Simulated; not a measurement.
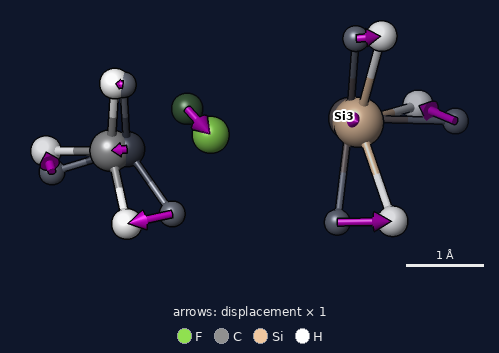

A saddle-point search of CH$_{6}$FSi (multiplicity 2) (coarse preliminary run). The starting structure is drawn faded, the final one solid; purple arrows show the displacements, at their true length. The two geometries are superimposed by the best rigid fit.

The picture is a ball-and-stick view, seen at a tilt.

The reaction that was planned forms F1–Si3 and breaks F1–C2 (atoms numbered from 1 in input order).

Level of theory: UKS PBE0-D4/def2-SVP.

**What happened in the run?**

An H atom moves most after the best rigid fit: 0.73 Å. By element the largest moves are H 0.73 Å, F 0.52 Å, C 0.22 Å, Si 0.20 Å. Some distances before and after: F–Si 2.146 → 1.971 Å, C–F 1.543 → 1.665 Å, H–Si 1.519 → 1.506 Å, H–Si 1.502 → 1.493 Å. Among the angles between lasting bonds that change: H–Si–H 105.0° → 108.3°, H–Si–H 105.9° → 108.3°. The search converged after 34 steps with a largest force component of 0.011 eV/Å and a curvature of −43.38 eV/Å² along the mode that it followed.

Run time: the run behind this (9 atoms in its input) took 1.7 min on 4 threads (processor not recorded). The program was a development build.
